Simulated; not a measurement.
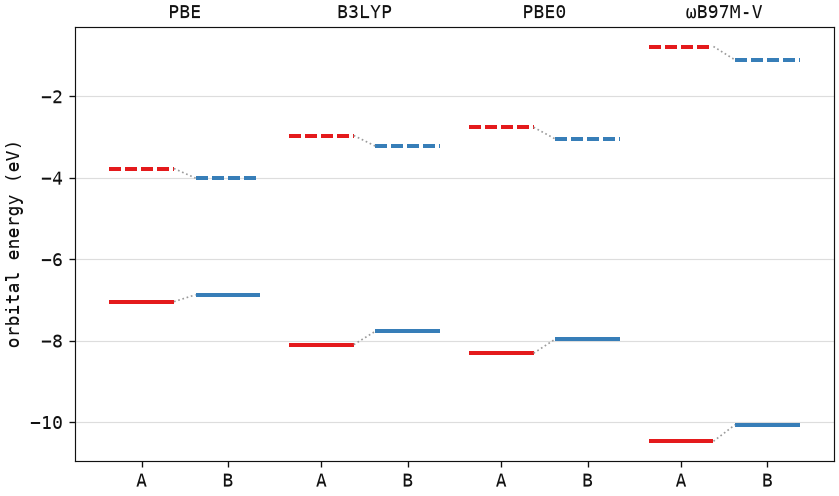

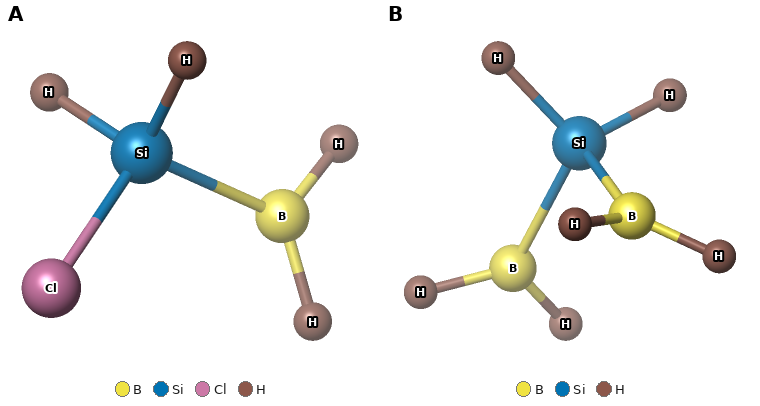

One change: A, BSiH₄Cl (SMILES B[SiH2]Cl), becomes B, B₂SiH₆ (SMILES B[SiH2]B). Cl on Si is replaced by BH₂. HOMO (solid) and LUMO (dashed) computed in def2-TZVPP at PBE0-D4/def2-TZVP geometries, both minima by their frequencies, gas phase.

**What does the change do to HOMO and LUMO?**

PBE: the HOMO rises by 0.17 eV, the LUMO falls by 0.24 eV, and the separation goes from 3.27 to 2.86 eV. B3LYP: the HOMO rises by 0.33 eV, the LUMO falls by 0.26 eV, and the separation goes from 5.13 to 4.55 eV. PBE0: the HOMO rises by 0.35 eV, the LUMO falls by 0.29 eV, and the separation goes from 5.55 to 4.92 eV. ωB97M-V: the HOMO rises by 0.41 eV, the LUMO falls by 0.33 eV, and the separation goes from 9.69 to 8.96 eV.

**Do the functionals agree on the effect?**

They agree on the direction for both levels; the HOMO shift lies between 0.17 and 0.41 eV and the LUMO shift between −0.33 and −0.24 eV, while the separations themselves differ by up to 6.4 eV between functionals.
